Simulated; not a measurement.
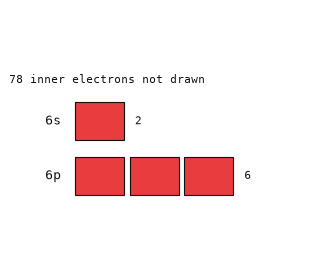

**Figure 1.** The outer shells as the input fills them: a box for each of the 2l + 1 orbitals, shaded by the share of the shell that is filled, with the electron count at the right.

## Rn: atomic calculation

System: atomic radon (Rn) in the configuration [Xe] 4f14 5d10 6s2 6p6.
Method: non-relativistic Kohn-Sham, exchange-only LDA, spin-polarised, spherical densities, point nucleus (the in-house radial solver).

The input:
```
Z 86
configuration [Rn]
relativity non-relativistic
functional lda,
spin polarised
nucleus point
```

Energies in input and log are in hartree, lengths in bohr.

Hardware: 1 CPU thread, shared host.

The program's output:
```
1s      1   1.0000       -3204.64659733
2s      1   1.0000        -546.49044537
2p      1   3.0000        -527.44336480
3s      1   1.0000        -133.29382219
3p      1   3.0000        -124.09679860
3d      1   5.0000        -106.86766123
4s      1   1.0000         -31.16278802
4p      1   3.0000         -27.04101280
4d      1   5.0000         -19.38222596
4f      1   7.0000          -8.88610736
5s      1   1.0000          -5.83208568
5p      1   3.0000          -4.35179334
5d      1   5.0000          -1.85649396
6s      1   1.0000          -0.58076377
6p      1   3.0000          -0.25011232
1s      2   1.0000       -3204.64659733
2s      2   1.0000        -546.49044537
2p      2   3.0000        -527.44336480
3s      2   1.0000        -133.29382219
3p      2   3.0000        -124.09679860
3d      2   5.0000        -106.86766123
4s      2   1.0000         -31.16278802
4p      2   3.0000         -27.04101280
4d      2   5.0000         -19.38222596
4f      2   7.0000          -8.88610736
5s      2   1.0000          -5.83208568
5p      2   3.0000          -4.35179334
5d      2   5.0000          -1.85649396
6s      2   1.0000          -0.58076377
6p      2   3.0000          -0.25011232
Etot -21852.32142604128
Ekin 21852.321423496072
Encl -51959.848913347
Eh 8628.007890923902
Exc -372.8018271142555
err 5.172041129523382e-09
it 13
```

Orbitals:

```tsv
orbital	occupation	energy (eV)	⟨r⟩ (bohr)	outer maximum (bohr)
1s up	1	−87202.9	0.01760	0.0117
1s down	1	−87202.9	0.01760	0.0117
2s up	1	−14870.8	0.07386	0.0633
2s down	1	−14870.8	0.07386	0.0633
2p up	3	−14352.5	0.06233	0.0490
2p down	3	−14352.5	0.06233	0.0490
3s up	1	−3627.1	0.1850	0.172
3s down	1	−3627.1	0.1850	0.172
3p up	3	−3376.8	0.1758	0.161
3p down	3	−3376.8	0.1758	0.161
3d up	5	−2908.0	0.1528	0.126
3d down	5	−2908.0	0.1528	0.126
4s up	1	−847.983	0.4007	0.379
4s down	1	−847.983	0.4007	0.379
4p up	3	−735.823	0.4018	0.377
4p down	3	−735.823	0.4018	0.377
4d up	5	−527.417	0.4020	0.366
4d down	5	−527.417	0.4020	0.366
4f up	7	−241.803	0.3995	0.316
4f down	7	−241.803	0.3995	0.316
5s up	1	−158.699	0.8597	0.804
5s down	1	−158.699	0.8597	0.804
5p up	3	−118.418	0.9093	0.837
5p down	3	−118.418	0.9093	0.837
5d up	5	−50.518	1.064	0.931
5d down	5	−50.518	1.064	0.931
6s up	1	−15.803	2.108	1.85
6s down	1	−15.803	2.108	1.85
6p up	3	−6.806	2.556	2.13
6p down	3	−6.806	2.556	2.13
```

Slater integrals of the outer shells (hartree):

| integral | value |
| --- | --- |
| F0(6p,6p) | 0.3536 |
| F2(6p,6p) | 0.1891 |
| F0(6p,6s) | 0.3848 |
| G1(6p,6s) | 0.2542 |
| F0(6p,5d) | 0.4438 |
| F2(6p,5d) | 0.1281 |
| G1(6p,5d) | 0.0364 |
| G3(6p,5d) | 0.0342 |

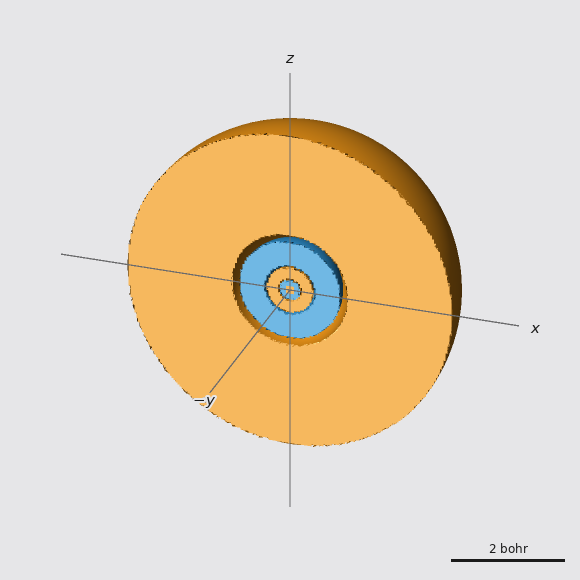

**Figure 2.** The 6s orbital. The radial function comes from the spherical calculation and is multiplied by a real spherical harmonic; the overall sign is chosen so that the largest lobe of P(r) is positive. The surface of constant |ψ| that holds about 90 % of the electron is drawn, orange where ψ is positive and blue where it is negative, with the half in front of the xz plane cut away and the cut face painted. It has no angular node and 5 radial nodes, at r = 0.0223, 0.0830, 0.206, 0.452 and 1.01 bohr. The outermost maximum of P² lies at 1.85 bohr, ⟨r⟩ = 2.11 bohr, 90 % of the charge lies within 3.05 bohr, and the eigenvalue is −15.8 eV, with 2 electrons in the shell.

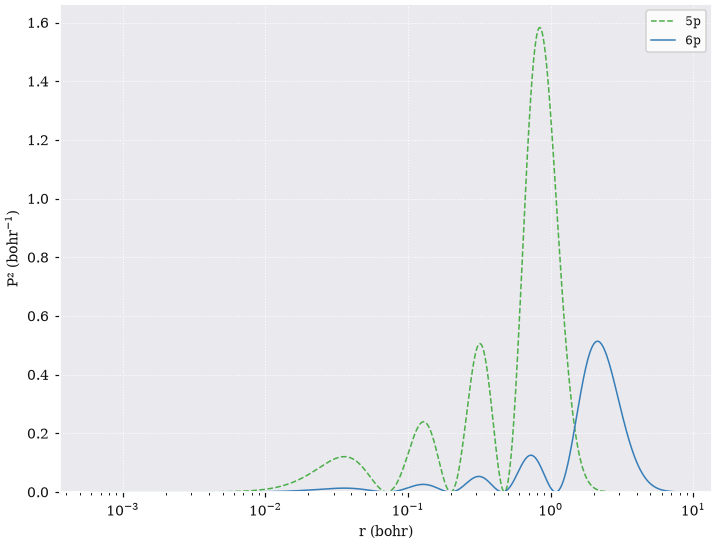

**Figure 3.** The radial probability densities P² of 6p and 5p. 5p: outer maximum at 0.837 bohr, ⟨r⟩ = 0.909 bohr, 3 nodes, eigenvalue −118.4 eV; 6p: outer maximum at 2.13 bohr, ⟨r⟩ = 2.56 bohr, 4 nodes, eigenvalue −6.81 eV.

Summary:

| quantity | value |
| --- | --- |
| outcome | converged |
| total energy | −21852.3214 hartree |
| kinetic energy | 21852.3214 hartree |
| electron–nucleus energy | −51959.8489 hartree |
| Hartree energy | 8628.0079 hartree |
| exchange–correlation energy | −372.801827 hartree |
| radius at density 0.001 e/bohr³ | 4.68 bohr |
| SCF iterations | 13 |

Notes:

Relativity is left out, which matters for an atom this heavy.

Run time: the run behind this took 0.41 s (wall time) on one thread (processor not recorded).
